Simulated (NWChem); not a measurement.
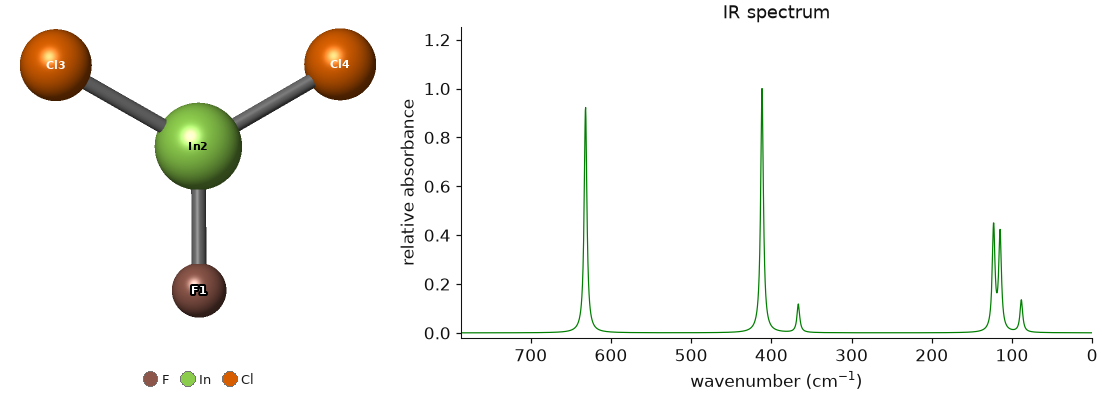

Infrared spectrum of InCl₂F, SMILES [F][In]([Cl])[Cl], singlet. Unscaled harmonic wavenumbers and double-harmonic intensities, PBE0/def2-SVP (dispersion D3(BJ)), NWChem, at a geometry relaxed at this level, isolated molecule. Lorentzian lines of 4 cm⁻¹ full width. Close modes add up in the curve.

### Which lines are the most intense?

411.6 cm⁻¹ (62.5 km/mol), 631.6 cm⁻¹ (57.8 km/mol) and 122.9 cm⁻¹ (26.9 km/mol).

### List the modes.

```
 cm⁻¹  km/mol
 88.3     8.2
114.8    24.9
122.9    26.9
366.3     7.3
411.6    62.5
631.6    57.8
```

Note: core potentials past krypton; double-zeta basis.

The NWChem run behind this (4 atoms in its input) needed 1.7 min (wall time) on one thread of AMD EPYC 9R45 (Zen 5). Command: `nwchem struct.nw > struct.out`. The host was shared, so the time is rough.
